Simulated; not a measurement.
# C on Rh(111): the work function

The potential energy of an electron, averaged over planes parallel to the surface, for a clean slab of Rh(111) and one with C on its upper face (PBE). Zero is each slab's Fermi level.

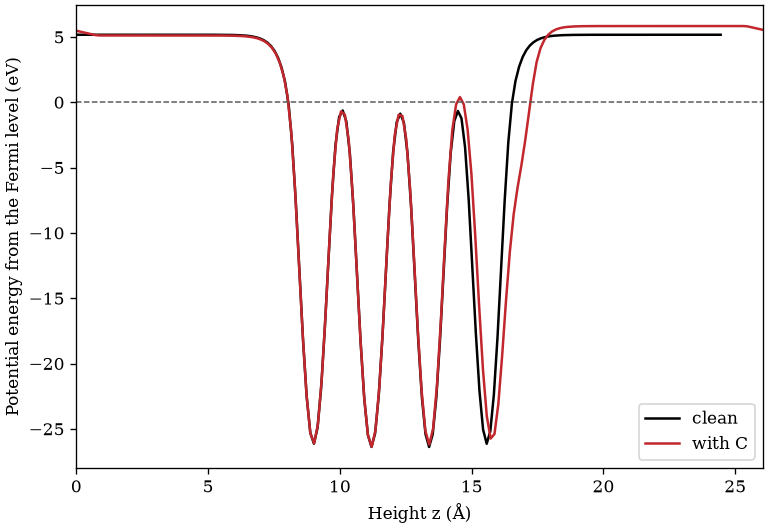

There is one C atom to 12.5 Å² of surface. C raises the work function of the covered face from 5.17 to 5.83 eV; the bare lower face of the same slab stays at 5.11 eV. A rise means that the layer carries a dipole with its negative end outwards, of 0.05 e Å for each adsorbate. The slopes at the cell's edges are the counter-step of the dipole correction.

Unless a measurement is named, the values are calculated.

What the underlying runs cost (PBE, cutoff 420 eV), all on 4 threads of Arm Neoverse V1, shared host:

| run | formula | atoms | k-mesh | wall time |
| --- | --- | --- | --- | --- |
| relaxation of atoms | Rh | 4 | 12×12×1 | 8.8 s |
| relaxation of atoms and DOS | Rh8C | 18 | 6×6×1 | 5.6 min |
